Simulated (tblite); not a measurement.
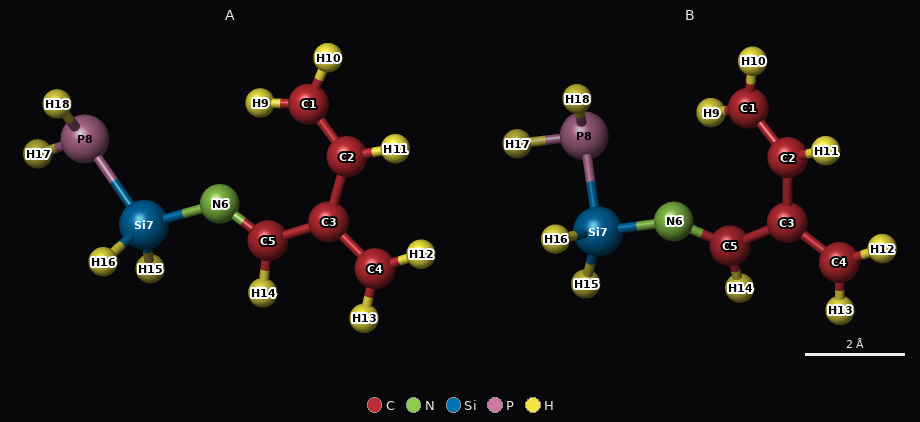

Two geometries of C₅H₁₀NPSi, drawn at one scale. One is the start of a relaxation, the other its converged end. The picture is a ball-and-stick view, seen from a free direction.

These are results of tblite 0.8.0, GFN2-xTB geometry optimisation, gas phase, not measurements. 

Which geometry has the lower energy?

Answer. Structure B is the relaxed one. H18 moves most after the best rigid fit: 1.25 Å. Largest moves by element: H 1.25 Å, P 0.84 Å, C 0.44 Å, N 0.42 Å, Si 0.30 Å. Some distances before and after: N6–Si7 1.768 → 1.703 Å, P8–H17 1.443 → 1.382 Å, Si7–P8 2.203 → 2.250 Å, Si7–H16 1.496 → 1.462 Å. Bond angles that change, for instance: H17–P8–H18 113.5° → 92.2°, Si7–P8–H17 112.9° → 93.8°, Si7–P8–H18 113.6° → 95.0°. Groups turn about N6–Si7 by about 55°. Over 144 geometry steps the energy falls by 27.7 kcal/mol. Cost: 2.1 s on 1 thread of Arm Neoverse N1 (shared host).
